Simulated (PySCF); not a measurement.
C₄H₆F₃S (doublet)

Input file:

```
{"job": {"kind": "epr", "basis": "pcH-1"}, "charge": 0, "multiplicity": 2}
C     -0.603564    -1.530435    -0.519512
C     -0.746852    -0.543626     0.506923
S      0.975304    -0.265202     1.351840
C      1.932983     0.522147     0.031619
C     -1.284361     0.792212     0.025902
F     -2.602822     0.704538    -0.223544
F     -0.718172     1.215051    -1.113743
F     -1.134425     1.779333     0.915699
H     -0.543302    -2.566126    -0.250778
H     -0.350467    -1.242974    -1.522637
H     -1.329264    -0.867785     1.370355
H      1.615365     1.552275    -0.098412
H      2.967531     0.490476     0.358373
H      1.821367    -0.040357    -0.889098
```

Run with:

```sh
OMP_NUM_THREADS=1 python probes_run.py task.json out
```

Geometry: GFN2-xTB.

The calculation used PySCF 2.14.0, density-fitted response routines, UKS B3LYP, pcH-1 on C F H S, non-relativistic, mean-field spin-orbit, GIAO.

**Predict the electron density, electron localisation function and spin density between the atoms.**

C–F (1.34 Å): ρ is about 2.4 e/Å³ halfway; the ELF peaks at about 0.85 between the atoms (a polar covalent bond).
C–H (1.09 Å): the density is about 2 e/Å³ at the midpoint; the ELF climbs to about 1 towards the hydrogen, as it does in any bond to H: a covalent bond by its length.
The unpaired spin (1 electron) lies mostly on C1 (about 0.7) and S3 (about 0.2), in electrons by Hirshfeld's partition.

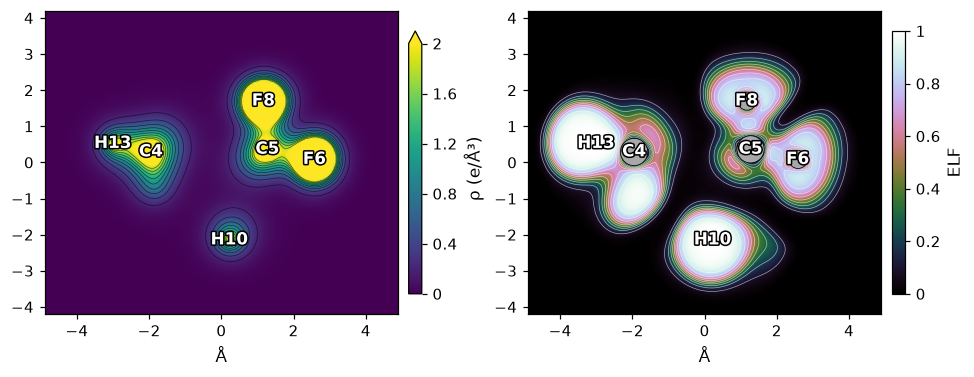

Computed electron density and electron localisation function on the plane of atoms F6, C5 and F8, in this order. Grey discs cover the atomic cores in the ELF map. 

The PySCF run behind this (14 atoms in its input) took 89 s of wall time on one thread of Arm Neoverse V2, with a peak memory of 1 GiB. The host was shared with other jobs.
